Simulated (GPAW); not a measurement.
**A 7-layer slab of Li(110) in an electric field**

Aim: the dipole that a field along the normal induces in a 7-layer slab of Li(110).

Main program and level: GPAW 26.7.0; GPAW, PAW setups; slab in vacuum, relaxation, in the first sound run; inputs show where later runs differ.

### Step 1. The structure

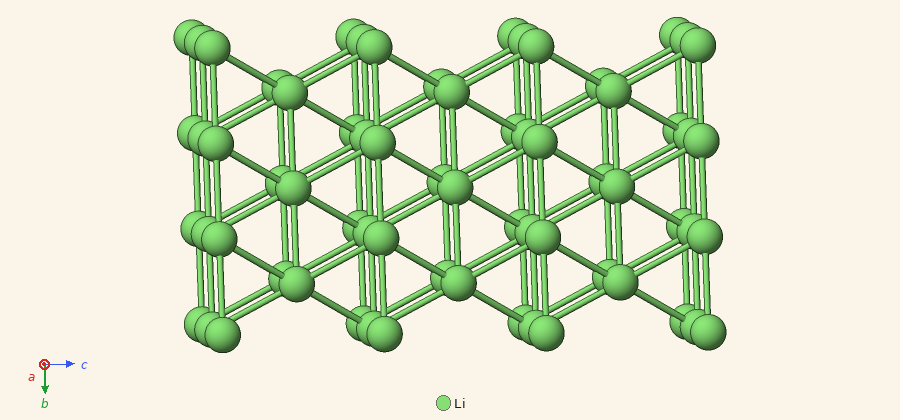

Start, viewed from the side, with the c axis across the page; lithium green. 2×3×1 cells are drawn. Some periodic images of atoms are drawn too.

The cell holds 7 atoms: 7 Li. Its edges and angles: a = 3.022 Å, b = 3.022 Å, c = 30.807 Å, α = 90.0°, β = 90.0°, γ = 70.5°. Vacuum lies along c.

### Step 2. Relaxing the atoms

The atoms are relaxed first, since the surface dipole, and with it the work function, follows the positions of the outer layers. The lowest 3 atoms are held at bulk positions and keep their forces.

Input file run.py:

```python
import json
import numpy as np
from ase import Atoms
from ase.constraints import FixAtoms
from ase.optimize import BFGS
from gpaw import GPAW, PW

slab = Atoms(
    ['Li', 'Li', 'Li', 'Li', 'Li', 'Li', 'Li'],
    positions=[
        [0.00000, 0.00000, 8.00000],
        [2.46780, 0.00000, 10.46780],
        [0.00000, 0.00000, 12.93561],
        [2.46780, 0.00000, 15.40341],
        [0.00000, 0.00000, 17.87121],
        [2.46780, 0.00000, 20.33901],
        [0.00000, 0.00000, 22.80682]],
    cell=[[2.4678, -1.745, 0.0], [2.4678, 1.745, 0.0], [0.0, 0.0, 30.80682]],
    pbc=[True, True, False])

slab.calc = GPAW(mode=PW(400), xc='PBE', kpts={'size': (11, 11, 1), 'gamma': True},
                 occupations={'name': 'fermi-dirac', 'width': 0.1}, nbands='300%',
                 convergence={'density': 1e-05}, maxiter=200,
                 poissonsolver={'dipolelayer': 'xy'},
                 symmetry={'tolerance': 1e-3, 'extra_ids': [1, 1, 1, 0, 0, 0, 0]}, txt='slab.txt')
result = {}
slab.set_constraint(FixAtoms([0, 1, 2]))
path = []
opt = BFGS(slab, maxstep=0.2)
opt.attach(lambda: path.append((slab.get_potential_energy(), slab.positions.tolist(), slab.get_forces().tolist())))
result['relaxed'] = bool(opt.run(fmax=0.03, steps=40))
result['path'] = path
energy = slab.get_potential_energy()
fermi = slab.calc.get_fermi_level()
v = slab.calc.get_electrostatic_potential().mean((0, 1)) - fermi
n = slab.calc.get_pseudo_density().mean((0, 1))
L = slab.cell[2, 2]
z = np.arange(len(v)) * L / len(v)
low, high = slab.positions[:, 2].min(), slab.positions[:, 2].max()
below, above = np.interp([low - 5.8, high + 5.8], z, v)
slopes = [np.interp(x, z, np.gradient(v, z)) for x in (low - 5.8, high + 5.8)]
eps = np.array([[slab.calc.get_eigenvalues(k, s) for k in range(len(slab.calc.get_ibz_k_points()))]
                for s in range(slab.calc.get_number_of_spins())]) - fermi
top, bottom = eps[eps < 0].max(), eps[eps > 0].min()
dipole = slab.get_dipole_moment()[2]
print(f'energy {energy:.4f} eV, Fermi level {fermi:.4f} eV, dipole {dipole:.5f} e A')
print(f'potential 5.8 A off the faces, from the Fermi level: lower {below:.4f} eV, upper {above:.4f} eV')
print(f'slope of the potential there: lower {slopes[0]:.5f}, upper {slopes[1]:.5f} eV/A')
print(f'nearest levels on the mesh: {top:.4f} and {bottom:.4f} eV')
print('magnetic moment', round(slab.get_magnetic_moment(), 3))
result.update(energy=energy, fermi=fermi, dipole=dipole, below=below, above=above, slopes=slopes, edges=[top, bottom],
              z=z.tolist(), v=v.tolist(), n=n.tolist(), positions=slab.positions.tolist(),
              forces=slab.get_forces(apply_constraint=False).tolist(), moments=slab.get_magnetic_moments().tolist())
json.dump(result, open('result.json', 'w'))
```

Run with:

```
OMP_NUM_THREADS=1 OPENBLAS_NUM_THREADS=1 python run.py
```

The log of the run:

```text
Step          Energy          fmax
BFGS:    0      -12.840047        0.104863
BFGS:    1      -12.840278        0.103483
BFGS:    2      -12.846175        0.052951
BFGS:    3      -12.846343        0.033727
BFGS:    4      -12.846384        0.033355
BFGS:    5      -12.847839        0.026898
energy -12.7948 eV, Fermi level -1.1854 eV, dipole 0.00274 e A
potential 5.8 A off the faces, from the Fermi level: lower 3.2396 eV, upper 3.1854 eV
slope of the potential there: lower -0.00046, upper 0.00046 eV/A
nearest levels on the mesh: -0.0078 and 0.0127 eV
magnetic moment 0.0
```

It took 3 min on 1 thread of Intel Xeon Platinum 8488C (Sapphire Rapids), shared host; peak memory 0.22 GiB.

Relaxation path:

```
step  energy less that of the first step (eV)  largest force (eV/Å)
   1                                   0.0000                0.1049
   2                                  -0.0002                0.1035
   3                                  -0.0070                0.0530
   4                                  -0.0070                0.0337
   5                                  -0.0071                0.0334
   6                                  -0.0086                0.0269
```

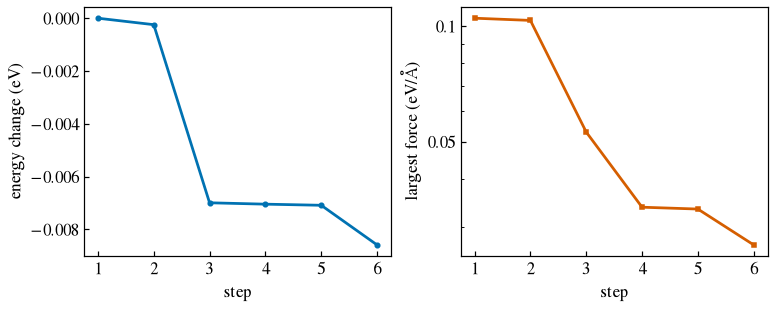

Energy and largest force along the relaxation.

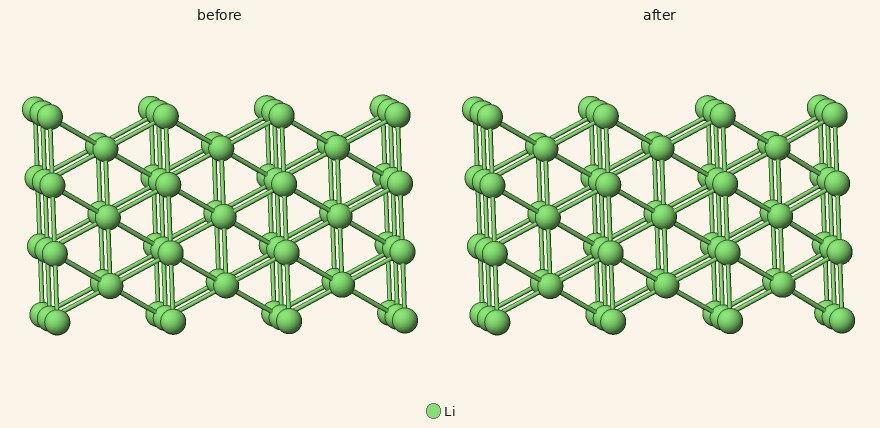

Before and after, at one scale.

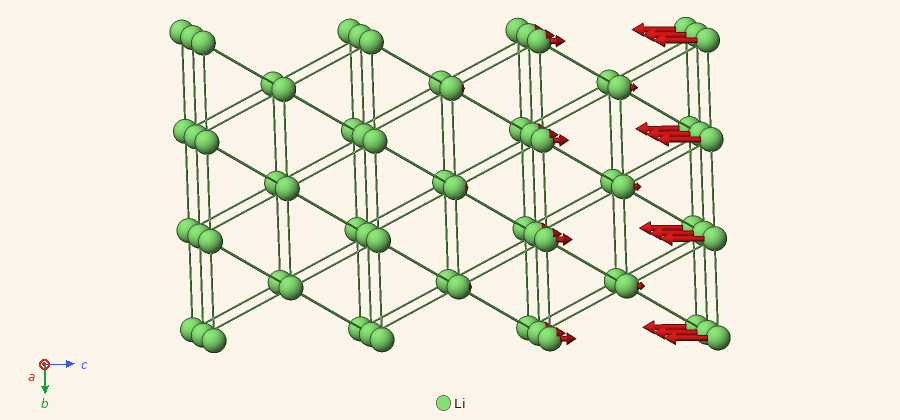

Displacements in the relaxation, exaggerated; the longest in the cell stands for 0.12 Å. 2×3×1 cells are drawn. Some periodic images of atoms are drawn too.

The atoms that moved most (Å):

```
atom     dx     dy      dz  length
 Li7  0.000  0.000  -0.123   0.123
 Li5  0.000  0.000   0.045   0.045
 Li6  0.000  0.000   0.022   0.022
 Li4  0.000  0.000   0.008   0.008
```

This step gave:

```
dipole along the normal                    : 0.002744 e·Å
levels nearest the Fermi level on the mesh : -0.007783, 0.01273 eV from the Fermi level
upper work function                        : 3.185 eV
lower work function                        : 3.240 eV
```

The electrostatic potential energy of an electron (without an applied field's), less the Fermi level, planar mean oscillates, so the rows of the table below give means over windows of 2.46 Å about each position, cut where the curve ends. Its maxima inside the range that stand out by 2 % of the span (Å: eV): 9.2: 1.87, 11.7: 1.85, 14.2: 1.86, 16.7: 1.93, 19.1: 1.81, 21.5: 1.57. Its minima: 8.0: -3.34, 10.5: -3.09, 12.9: -3.07, 15.4: -3.07, 17.9: -3.04, 20.3: -3.01, 22.7: -3.30.

Electrostatic potential energy of an electron (without an applied field's), less the Fermi level, planar mean against z; means over each step:

```
z (Å)  electrostatic potential energy of an electron (without an applied field's), less the Fermi level, planar mean (eV)
 1.23                                                                                                                3.24
 3.69                                                                                                                3.23
 6.15                                                                                                                2.32
 8.61                                                                                                              -0.393
11.07                                                                                                              -0.252
13.53                                                                                                              -0.234
15.99                                                                                                              -0.205
18.45                                                                                                              -0.272
20.91                                                                                                              -0.390
23.37                                                                                                              -0.144
25.83                                                                                                                3.10
28.29                                                                                                                3.18
```

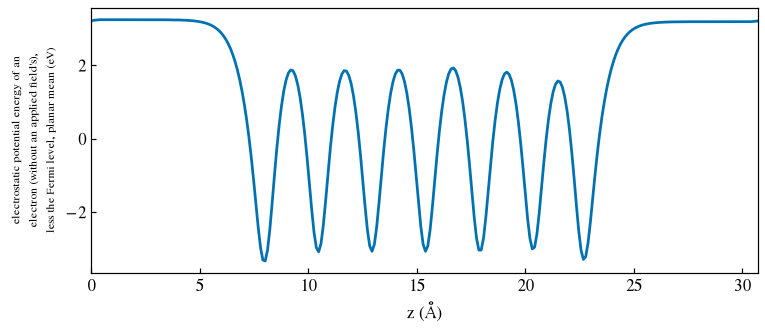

Electrostatic potential energy of an electron (without an applied field's), less the Fermi level, planar mean against z.

The pseudo valence density, planar mean oscillates, so the rows of the table below give means over windows of 2 Å about each position, cut where the curve ends. Its maxima inside the range that stand out by 2 % of the span (Å: e/Å³): 7.5: 0.0412, 8.6: 0.0562, 11.1: 0.0521, 14.8: 0.0516, 17.3: 0.0511, 19.7: 0.0525, 22.0: 0.0594, 23.1: 0.0428. Its minima: 7.9: 0.0330, 10.5: 0.0303, 12.8: 0.0325, 15.4: 0.0302, 18.0: 0.0310, 20.3: 0.0320, 22.7: 0.0343.

The pseudo valence density, planar mean by z; means over each step:

```
z (Å)  pseudo valence density, planar mean (e/Å³)
    2                                      5.5e-6
    4                                      2.9e-4
    6                                     0.00910
    8                                      0.0427
   10                                      0.0460
   12                                      0.0481
   14                                      0.0489
   16                                      0.0455
   18                                      0.0460
   20                                      0.0472
   22                                      0.0513
   24                                      0.0202
   26                                     0.00102
   28                                      2.1e-5
   30                                      4.8e-7
```

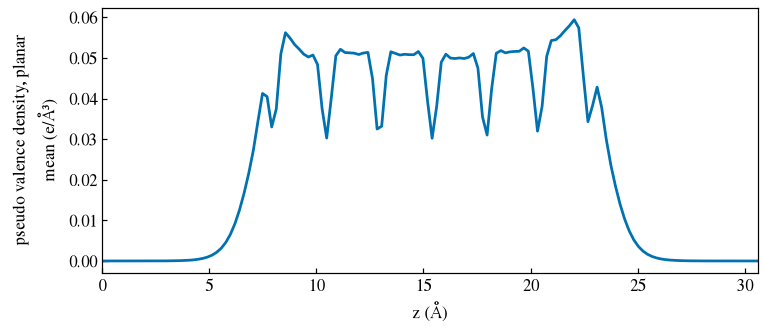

Pseudo valence density, planar mean against z.

The relaxation lowered the energy of the cell by 0.00859 eV (energies extrapolated to zero smearing; the optimiser's log prints free energies). The largest force left on a free atom is 0.027 eV/Å.

### Step 3. Plane waves, PBE

With the geometry fixed, the planar mean of the potential gives the vacuum level on each side.

This step: GPAW, PAW setups; slab in vacuum (GPAW 26.7.0).

run.py, as its differences from that of step 2:

```diff
@@ -3,4 +3,2 @@
 from ase import Atoms
-from ase.constraints import FixAtoms
-from ase.optimize import BFGS
 from gpaw import GPAW, PW
@@ -11,8 +9,8 @@
         [0.00000, 0.00000, 8.00000],
-        [2.46780, 0.00000, 10.46780],
+        [2.46780, -0.00000, 10.46780],
         [0.00000, 0.00000, 12.93561],
-        [2.46780, 0.00000, 15.40341],
-        [0.00000, 0.00000, 17.87121],
-        [2.46780, 0.00000, 20.33901],
-        [0.00000, 0.00000, 22.80682]],
+        [2.46780, -0.00000, 15.41175],
+        [-0.00000, 0.00000, 17.91644],
+        [2.46780, -0.00000, 20.36136],
+        [-0.00000, 0.00000, 22.68387]],
     cell=[[2.4678, -1.745, 0.0], [2.4678, 1.745, 0.0], [0.0, 0.0, 30.80682]],
@@ -24,10 +22,4 @@
                  poissonsolver={'dipolelayer': 'xy'},
-                 symmetry={'tolerance': 1e-3, 'extra_ids': [1, 1, 1, 0, 0, 0, 0]}, txt='slab.txt')
+                 symmetry={'tolerance': 1e-3}, txt='slab.txt')
 result = {}
-slab.set_constraint(FixAtoms([0, 1, 2]))
-path = []
-opt = BFGS(slab, maxstep=0.2)
-opt.attach(lambda: path.append((slab.get_potential_energy(), slab.positions.tolist(), slab.get_forces().tolist())))
-result['relaxed'] = bool(opt.run(fmax=0.03, steps=40))
-result['path'] = path
 energy = slab.get_potential_energy()
```

The log of the run:

```text
energy -12.7948 eV, Fermi level -1.1854 eV, dipole 0.00274 e A
potential 5.8 A off the faces, from the Fermi level: lower 3.2396 eV, upper 3.1855 eV
slope of the potential there: lower -0.00046, upper 0.00046 eV/A
nearest levels on the mesh: -0.0078 and 0.0127 eV
magnetic moment 0.0
```

It took 34 s on 1 thread; peak memory 0.22 GiB.

The electrostatic potential energy of an electron (without an applied field's), less the Fermi level, planar mean oscillates, so the rows of the table below give means over windows of 2.46 Å about each position, cut where the curve ends. Its maxima inside the range that stand out by 2 % of the span (Å: eV): 9.2: 1.87, 11.7: 1.85, 14.2: 1.86, 16.7: 1.93, 19.1: 1.81, 21.5: 1.57. Its minima: 8.0: -3.34, 10.5: -3.09, 12.9: -3.07, 15.4: -3.07, 17.9: -3.04, 20.3: -3.01, 22.7: -3.30.

Electrostatic potential energy of an electron (without an applied field's), less the Fermi level, planar mean against z; means over each step:

(Unchanged from step 2.)

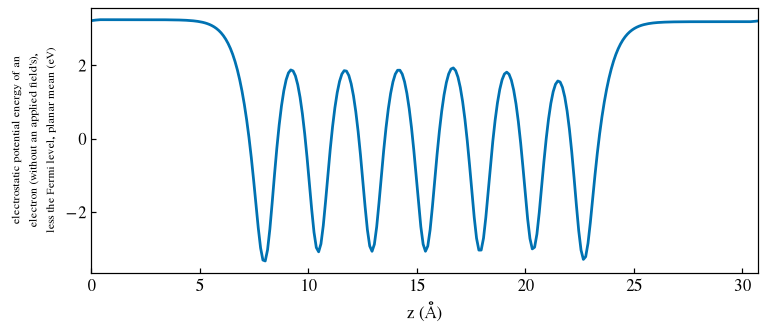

Electrostatic potential energy of an electron (without an applied field's), less the Fermi level, planar mean, plotted against z.

The pseudo valence density, planar mean oscillates, so the rows of the table below give means over windows of 2 Å about each position, cut where the curve ends. Its maxima inside the range that stand out by 2 % of the span (Å: e/Å³): 7.5: 0.0412, 8.6: 0.0562, 11.1: 0.0521, 14.8: 0.0516, 17.3: 0.0511, 19.7: 0.0525, 22.0: 0.0594, 23.1: 0.0428. Its minima: 7.9: 0.0330, 10.5: 0.0303, 12.8: 0.0325, 15.4: 0.0302, 18.0: 0.0310, 20.3: 0.0320, 22.7: 0.0343.

Pseudo valence density, planar mean against z; means over each step:

(Unchanged from step 2.)

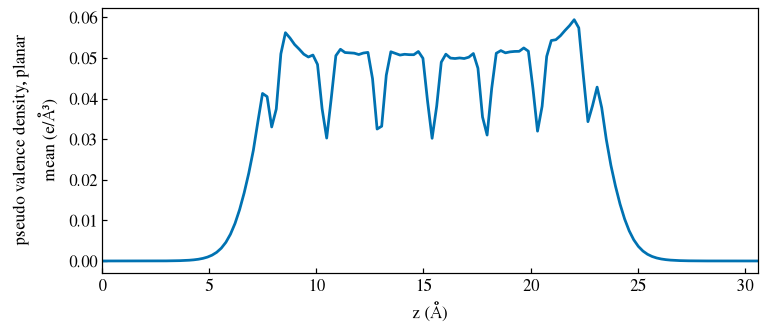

Pseudo valence density, planar mean against z.

Force by atom:

```
atom  x (eV/Å)  y (eV/Å)  z (eV/Å)   size
 Li1     0.000     0.000     0.105  0.105
 Li2     0.000     0.000    -0.073  0.073
 Li3     0.000     0.000    -0.005  0.005
 Li4     0.000     0.000     0.017  0.017
 Li5     0.000     0.000    -0.027  0.027
 Li6     0.000     0.000    -0.008  0.008
 Li7     0.000     0.000    -0.009  0.009
```

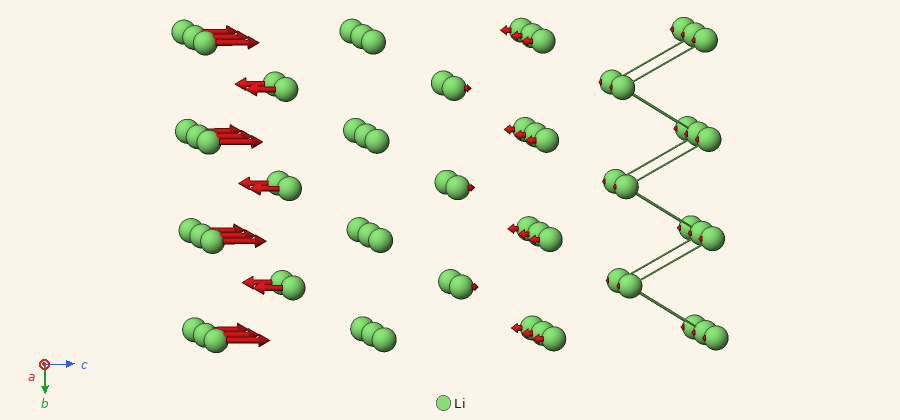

Force as arrows, the longest 0.105 eV/Å. Bonds to atoms that aren't drawn are left out. 2×3×1 cells are drawn. Some periodic images of atoms are drawn too.

The potential is flat to 4.6e-4 eV/Å where it is read, so the vacuum is wide enough.

### Step 4. Field on

A uniform field along the normal polarises the slab; the atoms stay fixed, so this is the electronic response alone.

run.py, as its differences from that of step 3:

```diff
@@ -4,2 +4,3 @@
 from gpaw import GPAW, PW
+from gpaw.external import ConstantElectricField
 
@@ -22,2 +23,3 @@
                  poissonsolver={'dipolelayer': 'xy'},
+                 external=ConstantElectricField(-0.2, [0, 0, 1]),
                  symmetry={'tolerance': 1e-3}, txt='slab.txt')
```

The log of the run:

```text
energy -12.8124 eV, Fermi level -1.1851 eV, dipole -0.17891 e A
potential 5.8 A off the faces, from the Fermi level: lower 1.3334 eV, upper 5.0919 eV
slope of the potential there: lower -0.00025, upper 0.00096 eV/A
nearest levels on the mesh: -0.0080 and 0.0127 eV
magnetic moment 0.0
```

Run time: 47 s. Hardware: 1 thread; peak memory 0.3 GiB.

Numbers from this step:

```
dipole along the normal                                         : -0.1789 e·Å
levels nearest the Fermi level on the mesh                      : -0.008000, 0.01273 eV from the Fermi level
potential below the slab, the applied field's own ramp left out : 1.333 eV from the Fermi level
potential above the slab, the applied field's own ramp left out : 5.092 eV from the Fermi level
```

The electrostatic potential energy of an electron (without an applied field's), less the Fermi level, planar mean oscillates, so the rows of the table below give means over windows of 2.46 Å about each position, cut where the curve ends. Its maxima inside the range that stand out by 2 % of the span (Å: eV): 9.2: 0.632, 11.8: 1.11, 14.2: 1.63, 16.7: 2.18, 19.1: 2.56, 21.5: 2.79, 30.3: 5.09. Its minima: 8.0: -4.82, 10.5: -4.08, 12.9: -3.57, 15.4: -3.07, 17.9: -2.55, 20.3: -2.02, 22.7: -1.83.

Electrostatic potential energy of an electron (without an applied field's), less the Fermi level, planar mean against z; means over each step:

```
z (Å)  electrostatic potential energy of an electron (without an applied field's), less the Fermi level, planar mean (eV)
 1.23                                                                                                                1.48
 3.69                                                                                                                1.33
 6.15                                                                                                               0.506
 8.61                                                                                                               -1.76
11.07                                                                                                               -1.12
13.53                                                                                                              -0.608
15.99                                                                                                             -0.0884
18.45                                                                                                               0.336
20.91                                                                                                               0.712
23.37                                                                                                                1.46
25.83                                                                                                                4.98
28.29                                                                                                                5.09
```

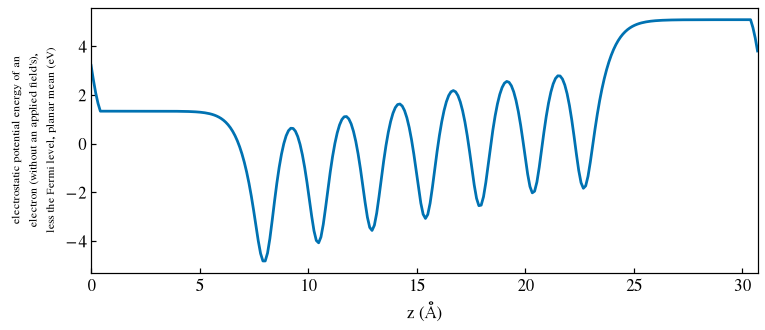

Electrostatic potential energy of an electron (without an applied field's), less the Fermi level, planar mean against z.

Force by atom:

```
atom  x (eV/Å)  y (eV/Å)  z (eV/Å)   size
 Li1     0.000     0.000     0.108  0.108
 Li2     0.000     0.000    -0.076  0.076
 Li3     0.000     0.000    -0.005  0.005
 Li4     0.000     0.000     0.018  0.018
 Li5     0.000     0.000    -0.027  0.027
 Li6     0.000     0.000    -0.012  0.012
 Li7     0.000     0.000    -0.005  0.005
```

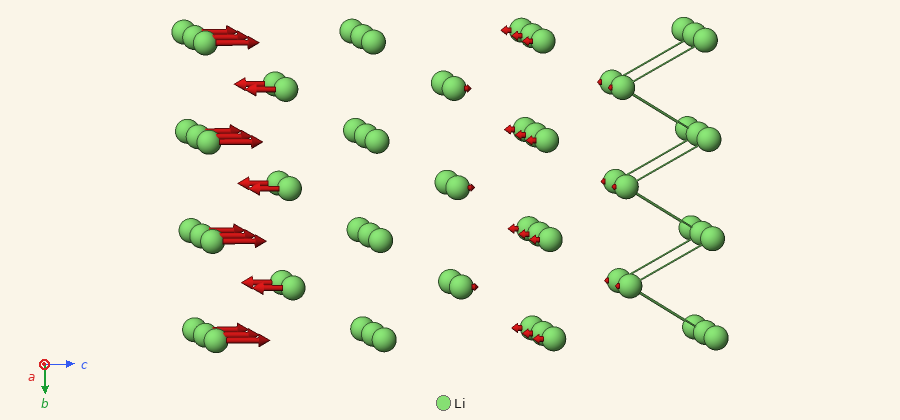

Force as arrows, the longest 0.108 eV/Å. Bonds to atoms that aren't drawn are left out. 2×3×1 cells are drawn. Some periodic images of atoms are drawn too.

The dipole is now -0.179 e Å, against 0.0027 in the run without a field.

[end of part 1 of 3]

[Logs are printed without paths, hosts, clocks, repeated set-up lines and the standing remarks that a program may print on its own settings, such as how far it seeks lower states.]

[Hosts, paths, dates, database ids (printed as entryN), source tags and the programs' standing remarks are cut or masked in the printed files.]
